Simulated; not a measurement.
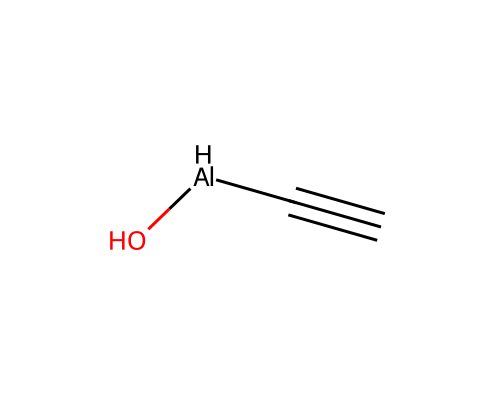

Skeletal drawing of a molecule.

Question: Transcribe the drawing into SMILES.

Answer: C#[C][AlH][OH]

Question: What is the molecular formula?

Answer: C2H3AlO.

Question: An optimisation with PBE0-D4/def2-TZVP gave a structure of which point group?

Answer: Cs.

The parts below concern this one geometry. Atoms keep their numbers from picture to picture. The computed structure is the end point of a PBE0-D4/def2-TZVP optimisation. No frequency run is at hand to confirm it as a minimum.

Shape

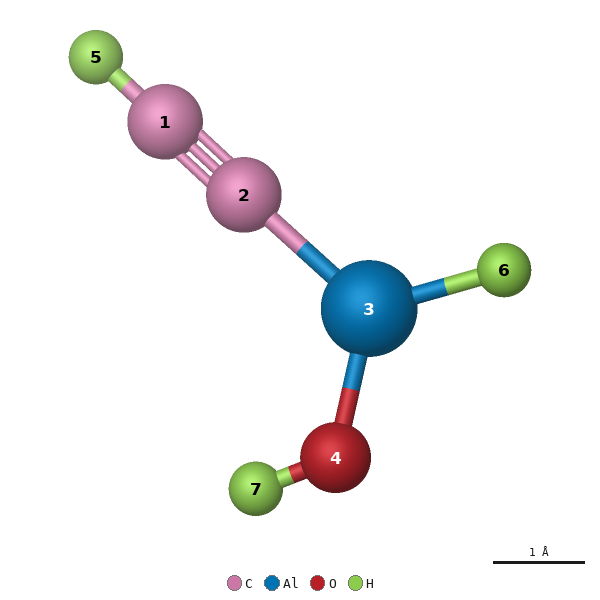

Numbered structure. No frequency run is at hand to confirm it as a minimum.

What are the angles C2–C1–H5, C1–C2–Al3, C2–Al3–O4, C2–Al3–H6, O4–Al3–H6, Al3–O4–H7?

| angle | degrees |
| --- | --- |
| C2–C1–H5 | 179.9 |
| C1–C2–Al3 | 179.3 |
| C2–Al3–O4 | 119.5 |
| C2–Al3–H6 | 122.8 |
| O4–Al3–H6 | 117.7 |
| Al3–O4–H7 | 123.2 |

Electronic properties

No frequency run is at hand to confirm it as a minimum. Method: RKS PBE0-D4/def2-TZVPP.

Question: What is the HOMO energy (Kohn–Sham orbital)?

Answer: −8.29 eV.

Question: Give the dispersion correction at this level.

Answer: −8.9 kJ/mol.

Question: Estimate the HOMO–LUMO gap.

Answer: 7.06 eV.

Dipole moment

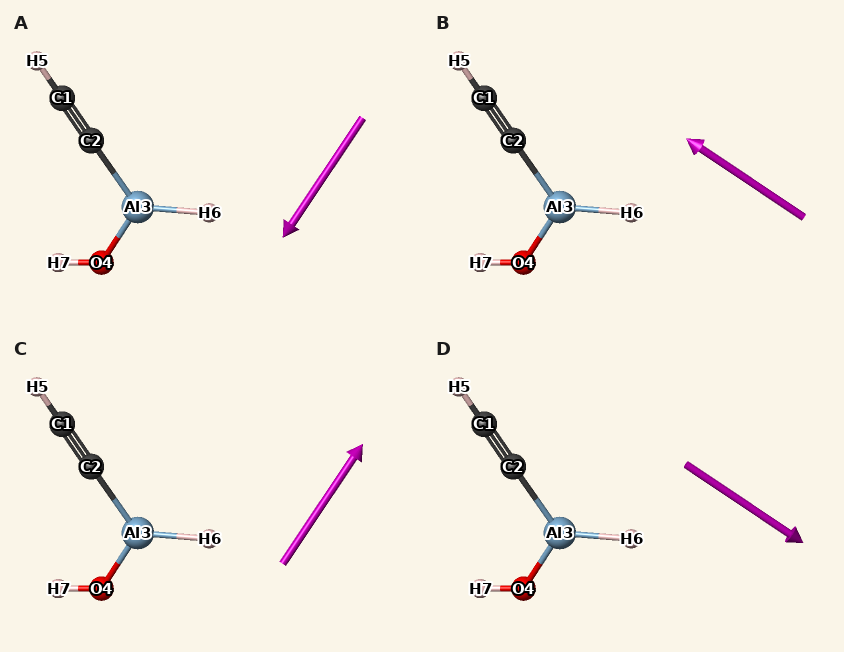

The same molecule four times, each with an arrow. No frequency run is at hand to confirm it as a minimum. Level of theory: RKS PBE0-D4/def2-TZVP.

Question: Which arrow points along the dipole moment, from the negative to the positive end?

Answer: B. The dipole moment is 1.76 D; it points from the side of H6 to the side of H5 (the outermost atoms at the two ends).

Charges

The questions are on Mulliken charges. No frequency run is at hand to confirm it as a minimum. Level of theory: RKS PBE0-D4/def2-TZVP.

Give the Mulliken charges atom by atom.

```json
{"atom": "C1", "value (e)": "−0.13"}
{"atom": "C2", "value (e)": "−0.30"}
{"atom": "Al3", "value (e)": "0.57"}
{"atom": "O4", "value (e)": "−0.55"}
{"atom": "H5", "value (e)": "0.18"}
{"atom": "H6", "value (e)": "−0.08"}
{"atom": "H7", "value (e)": "0.32"}
```

Mulliken values depend strongly on the basis set and can even reverse the polarity of a bond.

Wall-clock times with 7 atoms in the input: PBE0-D4/def2-TZVPP, 1.9 s; PBE0-D4/def2-TZVP relaxation, 28 s. They ran on 2 threads of Arm Neoverse V2. Launch command: `dft run in.yaml --threads 2 --pin off --events-out ev --progress --plain --max-ram 4352MiB`. Each time covers all that its run computed. The hosts were shared, and the program was a development build.
